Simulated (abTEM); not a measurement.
# ScCd seen along [001] in a scanning transmission electron microscope

ScCd in the cubic space group Pm3̄m, a = 3.537 Å. Multislice simulation (abTEM) with 200 keV electrons focused to a probe of 21 mrad half-angle, through 28 Å of crystal along [001], averaged over 2 snapshots of vibrating atoms. The potential is that of free atoms plus the change by bonding from a PBE density from GPAW (a 450 eV cutoff and 7 × 7 × 7 k-points). The annular bright-field detector collects from 10 to 21 mrad.

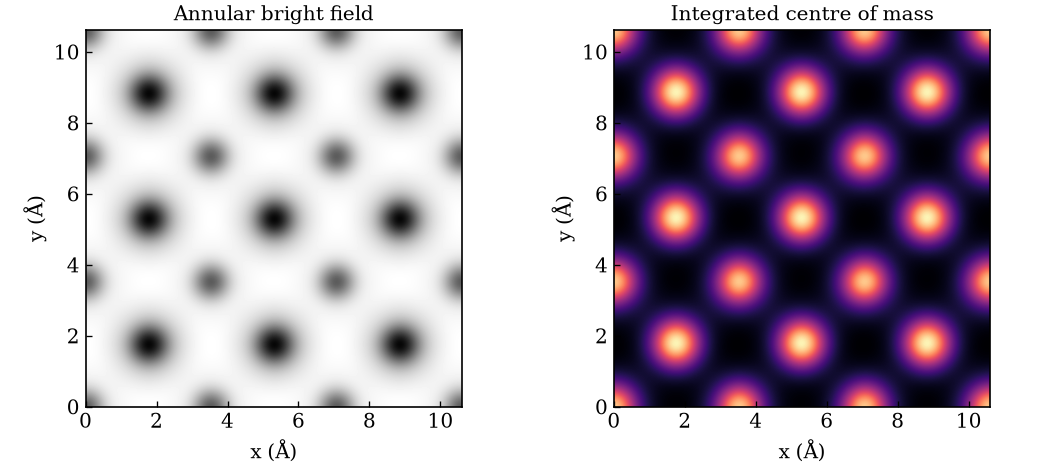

The right picture shows the integrated centre-of-mass signal, which is built from the deflection of the beam.

**The picture is made of Cd and Sc columns. Which are the darkest spots in the annular bright field?** The Cd columns, 49 % under the open gap; the others are 32 % under it at most.

**How far apart are neighbouring Cd columns in a horizontal row?** 3.54 Å.

The run says nothing on whether this crystal structure is the stable one.

Measured cost: 13 s on 1 thread of Arm Neoverse N1, shared host (abTEM, STEM image, ScCd).
